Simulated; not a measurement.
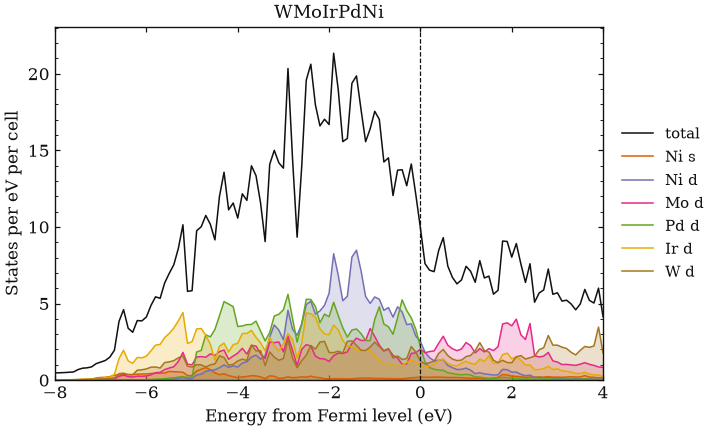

Density of states. Energies are counted from the Fermi level. The partial curves are projected on Löwdin-orthogonalised atomic shells.

System: WMoIrPdNi, space group P-3m1, 10 atoms in the cell; a = 2.771 Å, c = 22.020 Å (hexagonal axes).

PBE, built-in PAW, collinear spin, ferromagnetic start that ends with little or no moment, no spin-orbit coupling, 11×11×2 k mesh in the self-consistent step, 420 eV cutoff, Fermi-Dirac smearing of 0.05 eV.

What is the density of states at the Fermi level?

Answer. It is a metal. The density of states at the Fermi level is about 10 per eV and cell (mean within 0.25 eV), or 1 per atom.

What carries the states at the Fermi level?

Answer. By projected weight, the states within 0.3 eV of the Fermi level are Ni d (25 %), Pd d (22 %), Mo d (20 %) and W d (16 %).

Where is the centre of the Ni d band?

Answer. Over the range shown, the centre of the Ni d weight lies 1.5 eV below the Fermi level, and about 89 % of the shell is filled.

The density of states comes from the program's own step for it, whose mesh and broadening can differ from those of the self-consistent step. Spin-orbit coupling is left out, which matters for Ir and W. The cell was built by a generator and needn't be a form met in nature.

Time and hardware: the run behind this (10 atoms in its input) needed 33 s on 8 threads of Intel Xeon Platinum 8581C (Emerald Rapids), with a peak memory of 1.9 GiB. Launch command: `dft run input.yaml --threads 8 --pin off --max-ram 20480MiB --backend cpu --events-out ev --progress --plain --runs-dir out`. The host was shared, so the time is rough. The program was a development build.
